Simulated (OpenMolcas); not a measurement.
# Run report: Pa⁴⁺ complex, multiconfigurational calculation

- system: Pa⁴⁺ with 8 ligands (O; cube, 2.39 Å), neutralised by 8 outer point charges of +1.5 e, whose field is part of the energies.
- method: state-averaged CASSCF, active space 1 electron in the shell 5f, basis ANO-RCC-VDZP on the metal and ANO-RCC-VDZP on the ligands, DKH2 scalar Hamiltonian, spin-orbit coupling by RASSI with atomic mean-field integrals (OpenMolcas)

## The input
```
&GATEWAY
Coord
9

Pa 0.0 0.0 0.0
O 1.379867 1.379867 1.379867
O 1.379867 1.379867 -1.379867
O 1.379867 -1.379867 1.379867
O 1.379867 -1.379867 -1.379867
O -1.379867 1.379867 1.379867
O -1.379867 1.379867 -1.379867
O -1.379867 -1.379867 1.379867
O -1.379867 -1.379867 -1.379867
Basis=Pa.ANO-RCC-VDZP,O.ANO-RCC-VDZP
Group=XYZ
NoMove
AngMom=0.0 0.0 0.0
AMFI
RICD
XField
4 Angstrom 0
3.227388 3.227388 3.227388 1.500000
3.227388 3.227388 -3.227388 1.500000
3.227388 -3.227388 3.227388 1.500000
3.227388 -3.227388 -3.227388 1.500000
&SEWARD
&RASSCF
FileOrb=start.orb
Symmetry=2
Spin=2
nActEl=1 0 0
Inactive=41 42
Ras2=0 7
CIRoot=7 7 1
SDav=7
CIMx=300
Iter=150 100
PrWF=0.3
OrbListing=Nothing
MaxOrb=0
LevShft=1.0
>>> COPY $Project.JobIph JOB001
&RASSI
NrOfJobIphs=1 7
1 2 3 4 5 6 7
IphNames
JOB001
EJob
SpinOrbit
DIPRint=1.0
SOCoupling=1000.0
Subsets=2
Property=9
'ANGMOM' 1 'ANGMOM' 2 'ANGMOM' 3 'MLTPL  1' 1 'MLTPL  1' 2 'MLTPL  1' 3
'AMFI' 1 'AMFI' 2 'AMFI' 3
SOProperty=3
'ANGMOM' 1 'ANGMOM' 2 'ANGMOM' 3
```

The file start.orb holds starting orbitals from an earlier step. A driver script formed the levels outside the program, from RASSI's spin-orbit matrix and the active-space energies, averaged over the components of each term or state.

Hardware: 1 thread of Arm Neoverse V1, 24 GiB of memory available, shared host.

Command:
```bash
OMP_NUM_THREADS=1 MOLCAS_MEM=2457 MOLCAS_PROJECT=a pymolcas a.inp > a.log  # once for each step of the input, in one work folder
```

## Log (extracts)
```
--- SEWARD ---
Basis set label: PA.ANO-RCC...8S7P5D3F1G.

      Electronic valence basis set:
      ------------------
      Associated Effective Charge  91.000000 au
      Associated Actual Charge     91.000000 au
      Nuclear Model: Point charge

      Shell  nPrim  nBasis  Cartesian Spherical Contaminant
         s      27       8        X
         p      24       7        X
         d      18       5                 X
         f      14       3                 X
         g       6       1                 X
                  Relativistic Douglas-Kroll-Hess integrals:
                    - DKH order of Hamiltonian: 2
                    - DKH order of Properties : 0
                  Atomic mean-field integrals
--- RASSCF ---
Wave function specifications:
      -----------------------------

      Number of closed shell electrons         166
      Number of electrons in active shells       1
      Max number of holes in RAS1 space          0
      Max nr of electrons in RAS3 space          0
      Number of inactive orbitals               83
      Number of active orbitals                  7
      Number of secondary orbitals             106
      Spin quantum number                      0.5
      State symmetry                             2
Orbital specifications:
      -----------------------

      Symmetry species                           1   2
                                                ag  au
      Frozen orbitals                            0   0
      Inactive orbitals                         41  42
      Active orbitals                            0   7
      RAS1 orbitals                              0   0
      RAS2 orbitals                              0   7
      RAS3 orbitals                              0   0
      Secondary orbitals                        57  49
      Deleted orbitals                           0   0
      Number of basis functions                 98  98
      Number of CSFs                             7
      Number of root(s) required                 7
      Iter CI   SX   CI       RASSCF       Energy    max ROT     max BLB   max BLB  Level Ln srch  Step   QN
          iter iter root      energy       change     param      element    value   shift minimum  type update
 Nr of preliminary CI iterations:   1
      Total energies have been shifted. Add               -27000.00 au
        1   1   10    0  -776.48243606    0.00E+00  -8.29E-02   32  75 2 -6.30E-01*  0.76   0.00    SX    NO
        2   1   11    0  -779.69830690   -3.22E+00* -6.31E-02   27  66 2 -3.19E-01*  0.72   0.00    SX    NO
        3   1   12    0  -780.75674372   -1.06E+00* -2.11E-02   39  90 2  7.62E-02*  0.78   0.00    SX    NO
        4   1   12    0  -780.95538073   -1.99E-01* -1.31E-02   24  63 2  6.27E-02*  0.81   0.00    SX    NO
        5   1   12    0  -781.02953383   -7.42E-02* -1.45E-02   24  63 2  2.67E-02*  0.80   2.50    LS   YES
        6   1   11    0  -781.07998985   -5.05E-02* -1.14E-02   26  56 1 -1.78E-02*  0.80   2.00    LS   YES
        7   1   11    0  -781.09616537   -1.62E-02*  1.18E-02   39  90 2 -4.40E-02*  0.81   1.27    QN   YES
        8   1   11    0  -781.11278983   -1.66E-02*  1.44E-02   39  90 2 -2.86E-02*  0.80   2.50    LS   YES
        9   1   11    0  -781.12243130   -9.64E-03*  4.08E-03   22  63 1 -1.06E-02*  0.79   1.32    QN   YES
       10   1   10    0  -781.12646030   -4.03E-03*  3.62E-03   32  59 2  5.41E-03*  0.78   1.47    QN   YES
       11   1   10    0  -781.12764100   -1.18E-03* -1.88E-03   39  90 2  3.91E-03*  0.78   1.45    QN   YES
       12   1    9    0  -781.12799076   -3.50E-04*  1.51E-03   24  63 2  1.55E-03*  0.78   1.41    QN   YES
       13   1    9    0  -781.12807450   -8.37E-05*  7.08E-04   21  61 2  6.44E-04*  0.78   1.30    QN   YES
       14   1    8    0  -781.12808810   -1.36E-05*  2.69E-04   39  90 2 -3.62E-04*  0.78   1.29    QN   YES
       15   1    7    0  -781.12809007   -1.97E-06*  9.42E-05   39  90 2 -1.36E-04*  0.78   1.25    QN   YES
       16   1    7    0  -781.12809032   -2.44E-07*  4.24E-05   32  46 2 -3.61E-05   0.78   1.29    QN   YES
       17   1    6    0  -781.12809035   -3.78E-08*  2.07E-05   39  90 2  1.79E-05   0.78   1.32    QN   YES
       18   1    5    0  -781.12809036   -7.33E-09   6.60E-06   39  90 2  9.46E-06   0.78   1.31    QN   YES
      Convergence after 18 iterations
       19   1    5    0  -781.12809036   -1.31E-09   6.60E-06   22  46 2 -2.88E-06   0.78   1.31    QN   YES
      Natural orbitals and occupation numbers for root  1
      sym 2:   1.000000   0.000000  -0.000000  -0.000000  -0.000000   0.000000   0.000000
      Natural orbitals and occupation numbers for root  2
      sym 2:   0.000000  -0.000000   0.000000   1.000000   0.000000   0.000000   0.000000
      Natural orbitals and occupation numbers for root  3
      sym 2:   0.000000   0.000000  -0.000000  -0.000000  -0.000000   0.000000   1.000000
::    RASSCF root number  1 Total energy: -27781.13273019
::    RASSCF root number  2 Total energy: -27781.13273019
::    RASSCF root number  3 Total energy: -27781.13273019
::    RASSCF root number  4 Total energy: -27781.12985839
::    RASSCF root number  5 Total energy: -27781.12985839
::    RASSCF root number  6 Total energy: -27781.12985839
::    RASSCF root number  7 Total energy: -27781.10886680
--- RASSI ---
SPIN-FREE ENERGIES:
  (Shifted by EMIN (a.u.) =     -27781.1327301882)

 SF State       Relative EMIN(au)   Rel lowest level(eV)    D:o, cm**(-1)

     1             0.0000000000        0.0000000000              0.0000
     2             0.0000000000        0.0000000000              0.0000
     3             0.0000000000        0.0000000000              0.0000
     4             0.0028717959        0.0781455463            630.2863
     5             0.0028717959        0.0781455463            630.2863
     6             0.0028717959        0.0781455463            630.2863
     7             0.0238633917        0.6493559686           5237.4091
     Dipole printing threshold changed to   1.00000000E+00
Eigenvalues of complex Hamiltonian:
   -----------------------------------
  (Shifted by EMIN (a.u.) =     -27781.1327301882)

 SO State       Relative EMIN(au)   Rel lowest level(eV)    D:o, cm**(-1)

     1            -0.0144170191        0.0000000021              0.0000
     2            -0.0144170191        0.0000000021              0.0000
     3            -0.0144170192        0.0000000000              0.0000
     4            -0.0144170192        0.0000000000              0.0000
     5            -0.0071420845        0.1979610587           1596.6636
     6            -0.0071420845        0.1979610587           1596.6636
     7             0.0111821950        0.6965901047           5618.3781
     8             0.0111821950        0.6965901047           5618.3781
     9             0.0136713423        0.7643232541           6164.6828
    10             0.0136713423        0.7643232541           6164.6828
    11             0.0136713424        0.7643232552           6164.6828
    12             0.0136713424        0.7643232552           6164.6828
    13             0.0299300223        1.2067444747           9733.0506
    14             0.0299300223        1.2067444747           9733.0506
Weights of the five most important spin-orbit-free states for each spin-orbit state.

 SO State  Total energy (au)           Spin-free states, spin, and weights
 -------------------------------------------------------------------------------------------------------
    1        -0.014417       3 0.5  0.4302    1 0.5  0.1626    6 0.5  0.1496    5 0.5  0.1153    2 0.5  0.0929
    2        -0.014417       3 0.5  0.4297    1 0.5  0.1640    6 0.5  0.1486    5 0.5  0.1157    2 0.5  0.0921
    3        -0.014417       2 0.5  0.3652    1 0.5  0.2930    4 0.5  0.1596    5 0.5  0.0939    6 0.5  0.0607
    4        -0.014417       2 0.5  0.3641    1 0.5  0.2947    4 0.5  0.1601    5 0.5  0.0941    6 0.5  0.0601
    5        -0.007142       4 0.5  0.2788    5 0.5  0.2788    6 0.5  0.2788    7 0.5  0.1636    3 0.5  0.0000
    6        -0.007142       4 0.5  0.2788    5 0.5  0.2788    6 0.5  0.2788    7 0.5  0.1636    3 0.5  0.0000
    7         0.011182       1 0.5  0.3333    3 0.5  0.3333    2 0.5  0.3333    6 0.5  0.0000    4 0.5  0.0000
    8         0.011182       1 0.5  0.3333    3 0.5  0.3333    2 0.5  0.3333    6 0.5  0.0000    4 0.5  0.0000
    9         0.013671       6 0.5  0.3286    5 0.5  0.2147    3 0.5  0.2054    4 0.5  0.1425    1 0.5  0.0652
   10         0.013671       6 0.5  0.3278    5 0.5  0.2143    3 0.5  0.2050    4 0.5  0.1436    1 0.5  0.0650
   11         0.013671       4 0.5  0.3136    5 0.5  0.2428    2 0.5  0.1653    1 0.5  0.1444    6 0.5  0.1294
   12         0.013671       4 0.5  0.3146    5 0.5  0.2425    2 0.5  0.1659    1 0.5  0.1442    6 0.5  0.1286
```

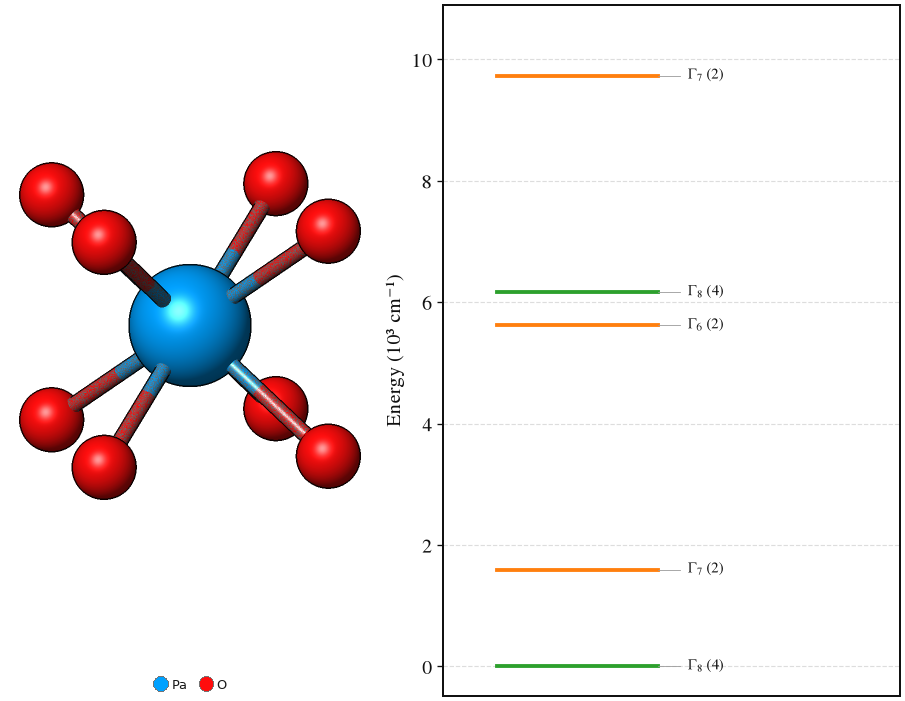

Pa⁴⁺ (5f) with 8 ligands, O²⁻, at 2.39 Å (arrangement: cube, Oh), neutralised by outer point charges of +1.5 e, and its levels. Labels give the representation in O, Td, D4 or D3 as the site allows (double group for half-integer spin) where it could be assigned and, in brackets, the degeneracy; spin-free states, where drawn, share the zero of the spin-orbit levels. The ground level is Γ₈, 4-fold degenerate, 100 % from states of spin multiplicity 2, effective J = 2.51, with |mJ| = 1/2 the largest share (50 %). The next level lies at 1,600 cm⁻¹ (Γ₇). The lowest J multiplet spreads over 1,600 cm⁻¹. The active orbitals hold 95 to 98 % metal character (Löwdin), and the Mulliken charge of the metal is +2.44.

## Summary

```tsv
quantity	value
outcome	converged
energy of the lowest spin-free term	−27781.13273 hartree
energy of the lowest spin-orbit level	−27781.14715 hartree
largest spread among components of a term	0.0 cm⁻¹
wall time	34 s
peak memory	1.3 GiB
```

## Notes

To bear in mind: covalent bonds, ligand orbitals missing from the active space; bare point charges leave oxide and sulfide ligands too diffuse, field too small; distances are set from ionic radii, not optimised.
